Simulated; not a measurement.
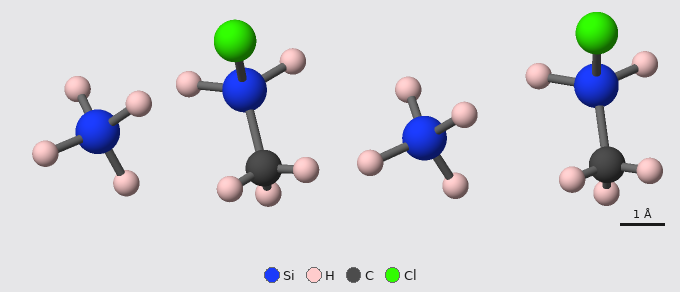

Two geometries of CH$_{9}$ClSi$_{2}$, drawn at one scale. One is the start of a relaxation, the other its converged end. A ball-and-stick model, seen face on.

Theory: RKS revPBE-D4/6-31G*. Settings: no spin polarisation; force threshold 0.03 eV/Å; at most 50 steps.

Q: Which one is relaxed?

A: The right one is the relaxed one. The run was meant to prepare an end point of a later path (reaction) calculation, from a guessed geometry; whether the relaxed structure still is that end point isn't judged here. The energy falls by 13.4 kJ/mol in 8 accepted moves (9 points after the start). The largest force component goes from 1.1 to 0.016 eV/Å. The line search rejected the trial step at point 3 of the run, counted from 0. The Cl atom moves most after the best rigid fit: 0.54 Å. Largest moves by element: Cl 0.54 Å, H 0.45 Å, Si 0.34 Å, C 0.11 Å. Near-neighbour distances that change, for instance: H–Si 1.450 → 1.498 Å, Cl–Si 2.118 → 2.094 Å. Cost: 15 s on 2 threads of Intel(R) Xeon(R) Platinum 8488C (Sapphire Rapids), on a shared host, peak memory 0.16 GiB.

Limits of the set-up: the start holds two separate molecules, 2.6 Å apart at their closest, whose relative position is a soft coordinate.
